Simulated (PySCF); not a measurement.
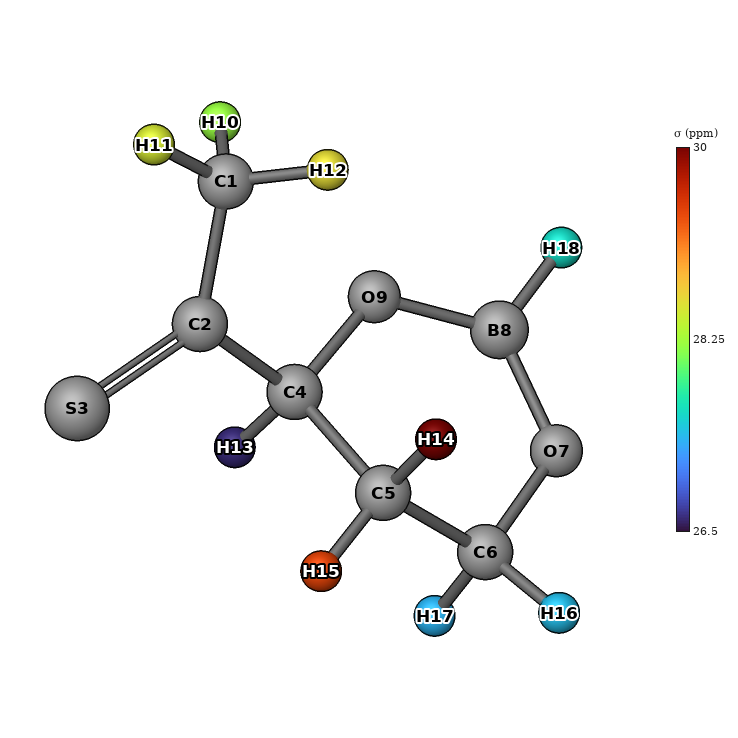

Atoms are coloured by their isotropic NMR shieldings (H only, the others grey). Computed geometry: GFN2-xTB optimisation. No frequency run is at hand to confirm it as a minimum. Level of theory: GIAO PBE0/pcSseg-1 NMR shielding, non-relativistic, gas phase (PySCF 2.14.0).

Give the isotropic NMR shieldings of the H atoms atom by atom.

```csv
atom,σ (ppm)
H10,28.21
H11,28.52
H12,28.61
H13,26.62
H14,30.00
H15,29.41
H16,27.40
H17,27.34
H18,27.59
```

The geometry is semi-empirical. Around B such bond lengths and angles can be off by a tenth of an ångström or more and by several degrees, and values that hang on the shape move with them.

The PBE0/pcSseg-1 NMR shielding run behind this (18 atoms in its input) took 94 s of wall time on one thread of Arm Neoverse N1, with a peak memory of 0.96 GiB. The host was shared, so the time is rough.
